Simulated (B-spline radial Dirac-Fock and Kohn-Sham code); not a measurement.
Ds, Rg, Cn, Fl, Mc, Lv, Ts and Og. The calculation used Dirac–Fock ΔSCF (average of configuration, Fermi nucleus, Breit and QED terms, no correlation) (a B-spline radial code).

Predict the main features of the following plot. A Moseley plot: square roots of X-ray line energies of free neutral atoms against atomic number.

Kα1 runs from 155.6 keV (Ds) to 190.0 keV (Og), and its square root rises by 0.164 √keV a unit of Z on average; Kβ1 runs from 174.6 keV (Ds) to 212.1 keV (Og), and its square root rises by 0.169 √keV a unit of Z on average. The non-relativistic hydrogen-like slope for Kα1 is 0.101 √keV.

Here it is:

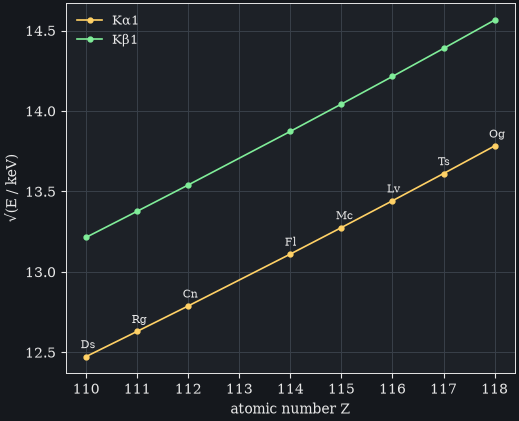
